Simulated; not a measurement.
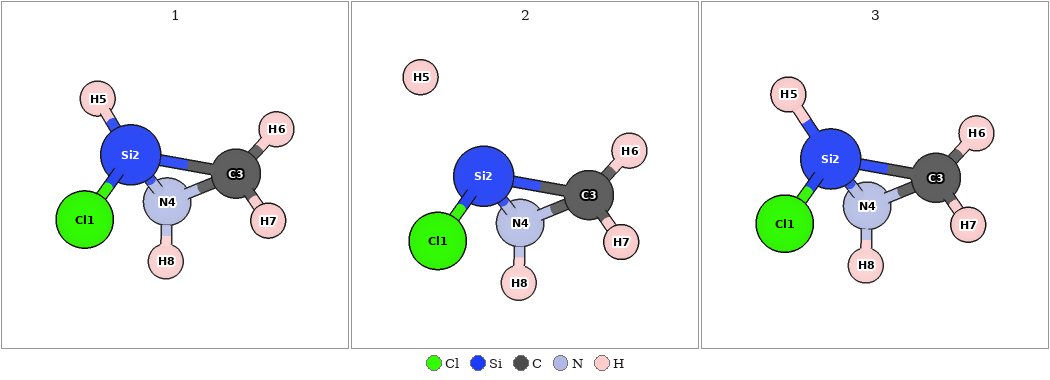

CH4ClNSi, SMILES Cl[SiH]1CN1. First axis: bond length Si2–H5. Second axis: angle H5–Si2–N4. Nothing is relaxed (all other coordinates rigid). The grid has 11 × 11 points. Points are written as (first, second). All energies are given in kJ/mol relative to the relaxed molecule at the same level. Computed with RKS PBE-D4/def2-TZVP.

The numbered pictures are structures from this grid.

Which is the most stable, and how do the others follow?

Answer. 3, at (1.274 Å, 125.4°): 54 kJ/mol; 1, at (1.434 Å, 83.4°): 82 kJ/mol; 2, at (1.994 Å, 111.4°): 113 kJ/mol.

The map, with the structures marked:

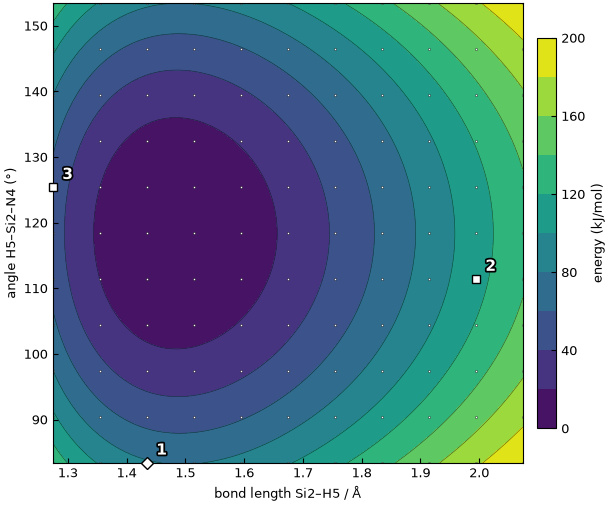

In the figure: filled contours, dots at the grid points. Between grid points the surface is interpolated.

Timing: the run behind this (8 atoms in its input) needed 8.6 min of wall time on one thread of Arm Neoverse V2. The host was shared, so the time is rough. The program was a development build.
